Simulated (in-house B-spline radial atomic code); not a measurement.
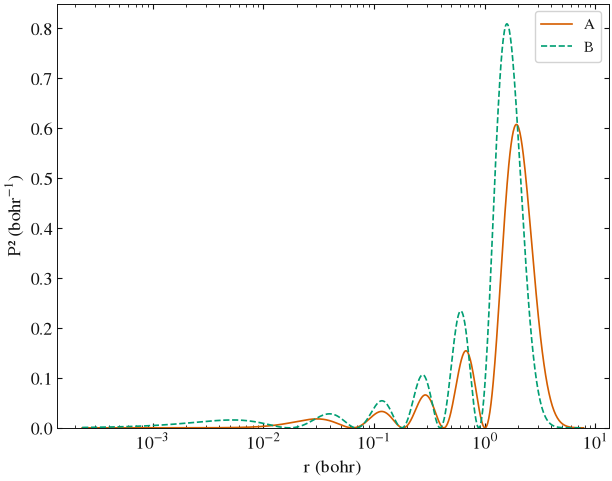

System: the Fr⁺ ion, configuration [Rn]. Level of theory: scalar-relativistic (spin-free one-electron X2C) PBE, spin-polarised, spherical fractional occupations, Fermi nucleus, basis-set limit. Computed with an in-house B-spline radial code. Radial functions and radii carry no picture-change correction.

The plot shows the radial probability densities P² of 6s and 6p.

> Which curve belongs to which orbital?

A is 6p; B is 6s. 6s: outer maximum at 1.58 bohr, ⟨r⟩ = 1.77 bohr, 5 nodes, eigenvalue −33.5 eV; 6p: outer maximum at 1.93 bohr, ⟨r⟩ = 2.23 bohr, 4 nodes, eigenvalue −17.5 eV.

A run of the calculation behind this took 0.56 s on one thread (processor not recorded).
